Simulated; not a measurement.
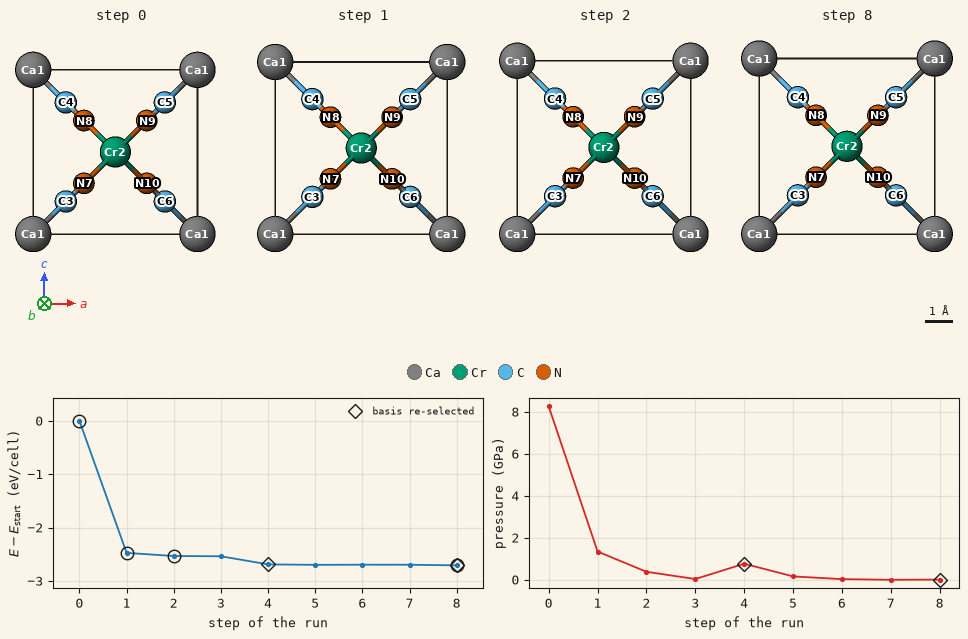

Frames of a relaxation of solid CaCrC$_{4}$N$_{4}$ (a generated structure, set up in P-43m) (coarse preliminary run), marked on the history of the run. The picture is a ball-and-stick view of the cell of the calculation, seen along the b axis.

Level of theory: DFT PBE, scalar-relativistic, plane waves, PAW.

Input file:
```yaml
crystal:
  lattice:
    - [6.12684106, 0.0, 0.0]
    - [0.0, 6.12684106, 0.0]
    - [0.0, 0.0, 6.12684106]
  atoms:
    - { symbol: Ca, position: [0.0, 0.0, 0.0] }
    - { symbol: Cr, position: [0.5, 0.5, 0.5], spin: 3.0 }
    - { symbol: C, position: [0.19845458, 0.19845458, 0.19845458] }
    - { symbol: C, position: [0.19845458, 0.80154542, 0.80154542] }
    - { symbol: C, position: [0.80154542, 0.19845458, 0.80154542] }
    - { symbol: C, position: [0.80154542, 0.80154542, 0.19845458] }
    - { symbol: "N", position: [0.30870712, 0.30870712, 0.30870712] }
    - { symbol: "N", position: [0.30870712, 0.69129288, 0.69129288] }
    - { symbol: "N", position: [0.69129288, 0.30870712, 0.69129288] }
    - { symbol: "N", position: [0.69129288, 0.69129288, 0.30870712] }
basis:
  ecutwfc: 420
kpoints:
  mp_grid: { grid: [4, 4, 4] }
hamiltonian:
  xc: pbe
scf:
  occupations: { method: gaussian, width: 0.1 }
  lower_state_search: "off"
output:
  forces: true
  stress: true
  eigenvalues: true
  populations: true
magnetization:
  spin_polarized: true
relax:
  adjacent_minimum: "off"
  f_tol: 0.04
  max_steps: 70
  cell: { stress_tol: 0.4 }
```

Command:
```bash
dft run input.yaml --threads 1 --pin off --max-ram 2560MiB --backend cpu --events-out ev --progress --plain --runs-dir out
```

What happens along the run?

The largest moves relative to the cell, 0.25 Å, are those of C3, C4, C5 and C6. C3 goes along [1 1 1]. By element the largest moves are C 0.25 Å, N 0.17 Å. Cr and Ca stay in place. Cell: a = b = c 6.127 → 6.549 Å (+6.9 %). Volume +22.1 %. Among the contacts that change: Ca1–C3 2.106 → 2.501 Å, Cr2–N10 2.030 → 1.998 Å. The space group stays P-43m (No. 215). The energy falls by 2.708 eV per cell of the calculation in 6 accepted moves (8 points after the start). Largest force component: 2.2 eV/Å at the start, 0.0024 eV/Å at the end. The pressure goes from 8.26 to 0.01 GPa. At 2 points the geometry stayed and the basis and grid were re-selected for the new cell (energy shift of 0.152 eV per cell of the calculation at most each time). Energy changes below include the shifts from bases selected anew. From step 0 to 1: C atoms move most (0.19 Å), volume +15.1 %, energy −2.474 eV per cell of the calculation. From step 1 to 2: C atoms move most (0.03 Å), volume +2.2 %, energy −58.5 meV per cell of the calculation. From step 2 to 8: C atoms move most (0.02 Å), volume +3.9 %, energy −0.175 eV per cell of the calculation.

```csv
step,"E − E(0), meV/atom","largest force component, eV/Å","pressure, GPa","volume, Å³/atom",note
0,0.00,2.1806,8.26,22.999,
1,-247.40,0.2967,1.34,26.463,
2,-253.25,0.0599,0.38,27.047,
3,-253.76,0.0063,0.03,27.333,
4,-268.96,0.0151,0.76,27.333,"same geometry, new basis"
5,-269.82,0.0438,0.16,27.875,
6,-269.57,0.0401,0.03,28.119,
7,-269.63,0.0018,0.00,28.090,
8,-270.77,0.0024,0.01,28.090,"same geometry, new basis"
```

Timing: the PBE cell relaxation behind this (10 atoms in its input) needed 3 min of wall time on one thread of Intel Xeon Platinum 8259CL (Skylake/Cascade Lake), with a peak memory of 0.63 GiB. The host was shared, and the program was a development build.
